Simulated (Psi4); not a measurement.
## Run report: NO, property calculation

- system: NO, multiplicity 2, SMILES [N]=O
- method: B3LYP/cc-pCVTZ, UKS (Psi4 1.11)

The geometry comes from this level: GFN2-xTB.

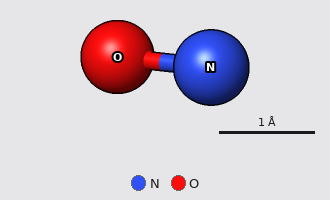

The input geometry (ball-and-stick view, seen at a tilt).

**The input (job.inp)**
```
memory 1.6 GB

molecule m {
  0 2
  N     -0.490230     0.179450    -0.247330
  O      0.490230    -0.179450     0.247330
}

set {
  basis cc-pCVTZ
  reference uks
  scf_type cd
  d_convergence 0.001
  df_scf_guess false
  maxiter 50
}

e_tot, wfn = energy('b3lyp', return_wfn=True)
oeprop(wfn, 'DIPOLE', 'MAYER_INDICES', 'MBIS_CHARGES', 'MULTIPOLE(3)', 'LOWDIN_CHARGES', title='B3LYP')
```

Hardware: 1 thread of Intel Xeon @ 2.90GHz (Ice Lake), 192 GiB of memory available, shared host.

Run as:
```bash
psi4 job.inp job.out -n 1
```

**What the program printed**
```
Psi4 1.11 release

   => Loading Basis Set <=

    Name: CC-PCVTZ
    Role: ORBITAL
    Keyword: BASIS

         ---------------------------------------------------------
                                   SCF
                              UKS Reference
                        1 Threads,   1525 MiB Core
         ---------------------------------------------------------

  ==> Geometry <==

    Molecular point group: c2v
    Full point group: C_inf_v

    Geometry (in Angstrom), charge = 0, multiplicity = 2:

       Center              X                  Y                   Z               Mass
    ------------   -----------------  -----------------  -----------------  -----------------
         N            0.000000000000    -0.000000000000    -0.616024257283    14.003074004430
         O            0.000000000000     0.000000000000     0.539310991551    15.994914619570

  Running in c2v symmetry.

  Rotational constants: A = ************  B =      1.69148  C =      1.69148 [cm^-1]
  Rotational constants: A = ************  B =  50709.34231  C =  50709.34231 [MHz]
  Nuclear repulsion =   25.649631851368536

  Charge       = 0
  Multiplicity = 2
  Electrons    = 15
  Nalpha       = 8
  Nbeta        = 7

  ==> Algorithm <==

  SCF Algorithm Type is CD.
  DIIS enabled.
  MOM disabled.
  Fractional occupation disabled.
  Guess Type is SAD.
  Energy threshold   = 1.00e-06
  Density threshold  = 1.00e-03
  Integral threshold = 1.00e-12

  ==> Primary Basis <==

  Basis Set: CC-PCVTZ
    Blend: CC-PCVTZ
    Number of shells: 30
    Number of basis functions: 86
    Number of Cartesian functions: 98
    Spherical Harmonics?: true
    Max angular momentum: 3

  ==> DFT Potential <==

   => LibXC <=

    Version 7.1.2

   => Composite Functional: B3LYP <=

    B3LYP Hyb-GGA Exchange-Correlation Functional

    Deriv               =              1
    GGA                 =           TRUE
    Meta                =          FALSE

    Exchange Hybrid     =           TRUE
    MP2 Hybrid          =          FALSE

   => Exchange Functionals <=

    0.0800   Slater exchange
    0.7200         Becke 88

   => Exact (HF) Exchange <=

    0.2000               HF

   => Correlation Functionals <=

    0.1900   Vosko, Wilk & Nusair (VWN5_RPA)
    0.8100   Lee, Yang & Parr

   => LibXC Density Thresholds  <==

    XC_HYB_GGA_XC_B3LYP:  1.00E-15

   => Molecular Quadrature <=

    Radial Scheme          =       TREUTLER
    Pruning Scheme         =           NONE
    Nuclear Scheme         =       TREUTLER

    Blocking Scheme        =         OCTREE
    BS radius alpha        =              1
    Pruning alpha          =              1
    Radial Points          =             75
    Spherical Points       =            302
    Total Points           =          42710
    Total Blocks           =            381
    Max Points             =            255
    Max Functions          =             83
    Weights Tolerance      =       1.00E-15

  ==> Integral Setup <==

  ==> CDJK: Cholesky-decomposed J/K Matrices <==

    J tasked:                     Yes
    K tasked:                     Yes
    wK tasked:                     No
    Integrals threads:              1
    Memory [MiB]:                1058
    Algorithm:                   Core
    Integral Cache:              NONE
    Schwarz Cutoff:             1E-12
    Cholesky tolerance:      1.00E-04
    No. Cholesky vectors:         440

  Cached 100.0% of DFT collocation blocks in 0.084 [GiB].

  Minimum eigenvalue in the overlap matrix is 2.2500760209E-03.
  Reciprocal condition number of the overlap matrix is 5.4512730218E-04.
    Using symmetric orthogonalization.

  ==> Pre-Iterations <==

  SCF Guess: Superposition of Atomic Densities via on-the-fly atomic UHF (no occupation information).

   -------------------------
    Irrep   Nso     Nmo
   -------------------------
     A1        38      38
     A2         8       8
     B1        20      20
     B2        20      20
   -------------------------
    Total      86      86
   -------------------------

  ==> Iterations <==

                        Total Energy        Delta E     RMS |[F,P]|

   @UKS iter SAD:  -129.54878920409902   -1.29549e+02   0.00000e+00
   @UKS iter   1:  -129.91709827952891   -3.68309e-01   5.71215e-03 DIIS/ADIIS
   @UKS iter   2:  -129.92455126323114   -7.45298e-03   4.94434e-03 DIIS/ADIIS
   @UKS iter   3:  -129.93711104548612   -1.25598e-02   2.63300e-03 DIIS/ADIIS
   @UKS iter   4:  -129.94249667301375   -5.38563e-03   4.53744e-04 DIIS/ADIIS
   @UKS iter   5:  -129.94267357268686   -1.76900e-04   6.24122e-05 DIIS
   @UKS iter   6:  -129.94267812119674   -4.54851e-06   1.13647e-05 DIIS
   @UKS iter   7:  -129.94267887414509   -7.52948e-07   6.01386e-06 DIIS
  Energy and wave function converged.

  ==> Post-Iterations <==

   Electrons on quadrature grid:
      Nalpha   =    8.0000004567 ; deviation = 4.567e-07
      Nbeta    =    7.0000003592 ; deviation = 3.592e-07
      Ntotal   =   15.0000008159 ; deviation = 8.159e-07

   @Spin Contamination Metric:   3.077486490E-03
   @S^2 Expected:                7.500000000E-01
   @S^2 Observed:                7.530774865E-01
   @S   Expected:                5.000000000E-01
   @S   Observed:                5.000000000E-01

    Orbital Energies [Eh]
    ---------------------

    Alpha Occupied:

       1A1   -19.267536     2A1   -14.457619     3A1    -1.246206
       4A1    -0.693261     1B1    -0.539380     1B2    -0.511917
       5A1    -0.489408     2B1    -0.222467

    Alpha Virtual:

       2B2    -0.111148     6A1     0.233822     7A1     0.406236
       3B1     0.409662     3B2     0.415948     8A1     0.491771
       9A1     0.548643     4B1     0.592643     4B2     0.599738
       1A2     0.921073    10A1     0.922813    11A1     1.024756
       5B1     1.119154     5B2     1.119795     2A2     1.514458
      12A1     1.515652    13A1     1.565023     6B1     1.988120
       6B2     1.990216    14A1     2.091560     7B1     2.718171
       7B2     2.735176    15A1     2.950145    16A1     3.247778
       8B1     3.433036     8B2     3.441590     3A2     3.752461
      17A1     3.754177     9B1     3.776580     9B2     3.777140
      10B1     4.029287    10B2     4.029889    18A1     4.086184
       4A2     4.344690    19A1     4.350192    20A1     4.450831
      11B1     4.703690    11B2     4.707887    21A1     4.863210
      12B1     5.045765    12B2     5.045886    22A1     5.322525
       5A2     5.519529    23A1     5.520740     6A2     6.140462
      24A1     6.142568    13B1     6.359455    13B2     6.363132
      14B2     6.881007    14B1     6.882758    25A1     7.020168
      26A1     8.349396    15B1    19.621277    15B2    19.629114
      27A1    20.002215    28A1    21.139685    16B1    24.948780
      16B2    24.952097    29A1    25.868715    30A1    27.822678
       7A2    37.921668    31A1    37.922237    17B1    38.017218
      17B2    38.021235    32A1    38.573693     8A2    42.565217
      33A1    42.565630    18B1    42.660117    18B2    42.663450
      34A1    42.956133    19B2   106.867985    19B1   106.869364
      35A1   107.377827    36A1   112.660024    20B2   136.025591
      20B1   136.027357    37A1   136.903307    38A1   146.628095

    Beta Occupied:

       1A1   -19.256979     2A1   -14.441771     3A1    -1.225123
       4A1    -0.656621     1B2    -0.502365     1B1    -0.466270
       5A1    -0.465544

    Beta Virtual:

       2B2    -0.095657     2B1    -0.053876     6A1     0.241031
       3B2     0.421646     7A1     0.422540     3B1     0.443766
       8A1     0.496680     9A1     0.563729     4B2     0.603502
       4B1     0.620827     1A2     0.947587    10A1     0.947632
      11A1     1.033280     5B2     1.122378     5B1     1.150024
      12A1     1.537295     2A2     1.537634    13A1     1.578037
       6B2     1.993418     6B1     2.016987    14A1     2.100674
       7B2     2.748580     7B1     2.789290    15A1     2.967126
      16A1     3.269316     8B2     3.448464     8B1     3.479835
       3A2     3.776215    17A1     3.776320     9B2     3.821501
       9B1     3.821571    10B2     4.034875    10B1     4.066607
      18A1     4.102264    19A1     4.409048     4A2     4.410825
      20A1     4.473688    11B2     4.713181    11B1     4.748117
      21A1     4.884183    12B2     5.070482    12B1     5.070491
      22A1     5.335580     5A2     5.539424    23A1     5.540276
       6A2     6.178562    24A1     6.178586    13B2     6.367262
      13B1     6.396954    14B2     6.884459    14B1     6.912984
      25A1     7.030146    26A1     8.371446    15B2    19.640863
      15B1    19.675484    27A1    20.018204    28A1    21.158773
      16B2    24.958076    16B1    24.984173    29A1    25.877636
      30A1    27.836421    31A1    37.953846     7A2    37.954131
      17B2    38.024340    17B1    38.048577    32A1    38.586642
      33A1    42.589056     8A2    42.589317    18B2    42.664544
      18B1    42.684203    34A1    42.965756    19B2   106.871543
      19B1   106.887996    35A1   107.381199    36A1   112.669942
      20B2   136.027491    20B1   136.040366    37A1   136.905467
      38A1   146.635019

    Final Occupation by Irrep:
             A1    A2    B1    B2
    DOCC [     5,    0,    1,    1 ]
    SOCC [     0,    0,    1,    0 ]
    NA   [     5,    0,    2,    1 ]
    NB   [     5,    0,    1,    1 ]

  @UKS Final Energy:  -129.94267887414509

   => Energetics <=

    Nuclear Repulsion Energy =             25.6496318513685360
    One-Electron Energy =                -227.8119778167013862
    Two-Electron Energy =                  84.6426204975753222
    DFT Exchange-Correlation Energy =     -12.4229534063875633
    Empirical Dispersion Energy =           0.0000000000000000
    VV10 Nonlocal Energy =                  0.0000000000000000
    Total Energy =                       -129.9426788741450878

  UHF NO Occupations:
  HONO-2 :    5 A1 1.9995135
  HONO-1 :    1 B1 1.9991804
  HONO-0 :    2 B1 1.0000000
  LUNO+0 :    3 B1 0.0008196
  LUNO+1 :    6 A1 0.0004865
  LUNO+2 :    2 B2 0.0001241
  LUNO+3 :    7 A1 0.0000950

Computation Completed

Properties will be evaluated at   0.000000,   0.000000,   0.000000 [a0]

Properties computed using the SCF density matrix

 Multipole Moments:

 ------------------------------------------------------------------------------------
     Multipole            Electronic (a.u.)      Nuclear  (a.u.)        Total (a.u.)
 ------------------------------------------------------------------------------------

 L = 1.  Multiply by 2.5417464519 to convert [e a0] to [Debye]
 Dipole X            :          0.0000000            0.0000000            0.0000000
 Dipole Y            :          0.0000000            0.0000000            0.0000000
 Dipole Z            :          0.0300562            0.0043806            0.0344368
 Magnitude           :                                                    0.0344368

 ------------------------------------------------------------------------------------

	total time  =          4 seconds =       0.07 minutes

Properties will be evaluated at   0.000000,   0.000000,   0.000000 [a0]

Properties computed using the B3LYP density matrix

 Multipole Moments:

 ------------------------------------------------------------------------------------
     Multipole            Electronic (a.u.)      Nuclear  (a.u.)        Total (a.u.)
 ------------------------------------------------------------------------------------

 L = 1.  Multiply by 2.5417464519 to convert [e a0] to [Debye]
 Dipole X            :          0.0000000            0.0000000            0.0000000
 Dipole Y            :          0.0000000            0.0000000            0.0000000
 Dipole Z            :          0.0300562            0.0043806            0.0344368
 Magnitude           :                                                    0.0344368

 L = 2.  Multiply by 1.3450342976 to convert [e a0^2] to [Debye ang]
 Quadrupole XX       :         -7.9165898            0.0000000           -7.9165898
 Quadrupole XY       :          0.0000000            0.0000000            0.0000000
 Quadrupole XZ       :          0.0000000            0.0000000            0.0000000
 Quadrupole YY       :         -7.1048978            0.0000000           -7.1048978
 Quadrupole YZ       :          0.0000000            0.0000000            0.0000000
 Quadrupole ZZ       :        -26.1852539           17.7955158           -8.3897381
 Traceless XX        :          5.8189907           -5.9318386           -0.1128479
 Traceless YY        :          6.6306827           -5.9318386            0.6988441
 Traceless ZZ        :        -12.4496734           11.8636772           -0.5859962

 L = 3.  Multiply by 0.7117614979 to convert [e a0^3] to [Debye ang^2]
 Octupole XXX        :          0.0000000            0.0000000            0.0000000
 Octupole XXY        :          0.0000000            0.0000000            0.0000000
 Octupole XXZ        :          1.2292921            0.0000000            1.2292921
 Octupole XYY        :          0.0000000            0.0000000            0.0000000
 Octupole XYZ        :          0.0000000            0.0000000            0.0000000
 Octupole XZZ        :          0.0000000            0.0000000            0.0000000
 Octupole YYY        :          0.0000000           -0.0000000           -0.0000000
 Octupole YYZ        :          0.6628802           -0.0000000            0.6628802
 Octupole YZZ        :          0.0000000           -0.0000000           -0.0000000
 Octupole ZZZ        :          6.1177860           -2.5745664            3.5432196

 ------------------------------------------------------------------------------------

 Multipole Moments:

 ------------------------------------------------------------------------------------
     Multipole            Electronic (a.u.)      Nuclear  (a.u.)        Total (a.u.)
 ------------------------------------------------------------------------------------

 L = 1.  Multiply by 2.5417464519 to convert [e a0] to [Debye]
 Dipole X            :          0.0000000            0.0000000            0.0000000
 Dipole Y            :          0.0000000            0.0000000            0.0000000
 Dipole Z            :          0.0300562            0.0043806            0.0344368
 Magnitude           :                                                    0.0344368

 ------------------------------------------------------------------------------------
  Lowdin Charges: (a.u.)
   Center  Symbol    Alpha    Beta     Spin     Total
       1     N     3.89603  3.23208  0.66395 -0.12812
       2     O     4.10397  3.76792  0.33605  0.12812

  Total alpha =  8.00000, Total beta =  7.00000, Total charge =  0.00000
  ==> Computing MBIS Charges <==

  Electron Count from Grid (Expected Number): 15.00000 (15.00000)
  Difference:  0.00000

  MBIS Charges: (a.u.)
   Center  Symbol  Z      Pop.       Charge
      1       N    7    6.960300    0.039700
      2       O    8    8.039701   -0.039701

  MBIS Dipoles: [e a0]
   Center  Symbol  Z        X           Y           Z
      1       N    7    0.000000   -0.000000    0.166338
      2       O    8   -0.000000    0.000000   -0.045225

  MBIS Quadrupoles: [e a0^2]
   Center  Symbol  Z      XX        XY        XZ        YY        YZ        ZZ
      1       N    7   -4.1812   -0.0000   -0.0000   -3.6254    0.0000   -4.1663
      2       O    8   -3.7354   -0.0000   -0.0000   -3.4795   -0.0000   -3.7565

  MBIS Octupoles: [e a0^3]
   Center  Symbol  Z      XXX       XXY       XXZ       XYY       XYZ       XZZ       YYY       YYZ       YZZ       ZZZ
      1       N    7    0.0000    0.0000    0.2769    0.0000    0.0000    0.0000   -0.0000    0.0395   -0.0000    0.0177
      2       O    8   -0.0000    0.0000   -0.1081   -0.0000    0.0000   -0.0000   -0.0000   -0.0509    0.0000    0.0300

  MBIS Radial Moments:
   Center  Symbol  Z      [a0^2]      [a0^3]      [a0^4]
      1       N    7   11.972988   25.050446   62.509535
      2       O    8   10.971346   20.193837   44.608515

  MBIS Valence Widths: [a0]
   Center  Symbol  Z     Width
      1       N    7    0.436141
      2       O    8    0.379132

  MBIS Valence Charges: (a.u.)
   Center  Symbol  Z     Charge
      1       N    7   -5.320162
      2       O    8   -6.431894

  Mayer Bond Indices:

  Total Bond Index:
  Irrep: 1 Size: 2 x 2

                 1                   2

    1     0.00000000000000     2.23885981119475
    2     2.23885981119475     0.00000000000000

  Alpha Contribution:
  Irrep: 1 Size: 2 x 2

                 1                   2

    1     0.00000000000000     0.88227052293767
    2     0.88227052293767     0.00000000000000

  Beta Contribution:
  Irrep: 1 Size: 2 x 2

                 1                   2

    1     0.00000000000000     1.35658928825708
    2     1.35658928825708     0.00000000000000

  Atomic Valences:

 #  #
 Irrep: 1
      1:    2.238859811194752
      2:    2.238859811194752

    Psi4 run time: 0:00:04.36
```

**Results in brief**

| quantity | value |
| --- | --- |
| outcome | converged |
| total energy | −129.942679 hartree |
| basis functions | 86 |
| ⟨S²⟩ | 0.753 |
| dipole moment | 0.09 D |
| wall time | 5.7 s |
| peak memory | 0.34 GiB |

**Notes**

Settings chosen away from the usual ones: d_convergence set to 0.001; df_scf_guess set to false. These settings are looser than, or depart from, a standard set-up, so the numbers are not reference values for this system.
